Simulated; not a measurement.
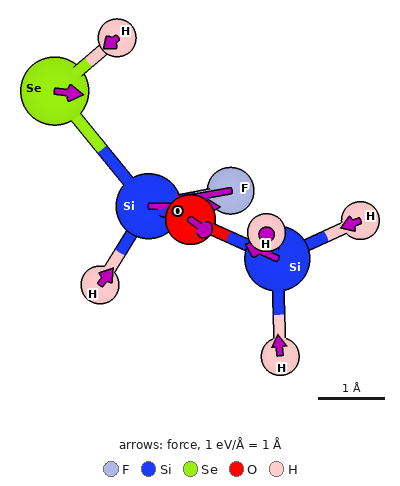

Starting geometry of Si2H5SeOF with the computed forces as purple arrows. Style: ball-and-stick. Shown from a free direction.

The start comes from PBE-D4/def2-SVP.

Computed with RKS PBE0-D4/def2-TZVP.

The input:
```yaml
crystal:
  periodic: [false, false, false]
  atoms:
    - {symbol: F, position_ang: [-1.787156, 0.724302, -1.010495]}
    - {symbol: Si, position_ang: [-1.146073, 0.566152, 0.487438]}
    - {symbol: Se, position_ang: [-0.836804, 2.581841, 1.495651]}
    - {symbol: O, position_ang: [0.307483, -0.204236, 0.310677]}
    - {symbol: Si, position_ang: [1.139533, -1.341144, -0.609896]}
    - {symbol: H, position_ang: [-2.115563, -0.219949, 1.309379]}
    - {symbol: H, position_ang: [0.339925, 2.864255, 0.633947]}
    - {symbol: H, position_ang: [1.052937, -0.995892, -2.069882]}
    - {symbol: H, position_ang: [0.558623, -2.709590, -0.381474]}
    - {symbol: H, position_ang: [2.570295, -1.316939, -0.162443]}
basis:
  gaussian: {orbitals: def2-TZVP}
hamiltonian: {xc: pbe0, dispersion: d4}
relax: {f_tol: 0.005, max_steps: 150}
```

Run as
```bash
dft run in.yaml --threads 4 --pin off --events-out ev --progress --plain --max-ram 10444MiB
```

Q: Is this structure relaxed? If not, where do the atoms go?

A: It isn't relaxed: the largest force vector, on F1, is 1.32 eV/Å. The final displacements have little in common with the starting forces (cosine between the two patterns 0.27). After 55 accepted moves (66 points after the start) the energy has fallen by 3.09 kcal/mol. Largest force component: 1.2 eV/Å at the start, 0.00079 eV/Å at the end. The line search rejected the trial steps at points 13, 16, 17, 22, 23, 26, 27, 30 and more of the run, counted from 0. The forces were under the threshold at step 19 (counted from 0), but the run went on from there. H8 moves most after the best rigid fit: 1.36 Å. By element the largest moves are H 1.36 Å, O 0.98 Å, Se 0.95 Å, F 0.84 Å, Si 0.21 Å. Near-neighbour distances that change, for instance: F1–Si2 1.637 → 1.589 Å, Si2–O4 1.655 → 1.615 Å, O4–Si5 1.683 → 1.645 Å, Si2–H6 1.494 → 1.474 Å. Among the angles between lasting bonds that change: O4–Si5–H10 107.3° → 109.9°, Se3–Si2–O4 109.9° → 112.5°, O4–Si5–H9 109.9° → 107.4°. Among other motions, groups turn about Si2–O4 by about 160°, O4–Si5 by about 105°.

Timing: the PBE0-D4/def2-TZVP relaxation behind this (10 atoms in its input) needed 2.9 min on 4 threads (processor not recorded). The program was a development build.
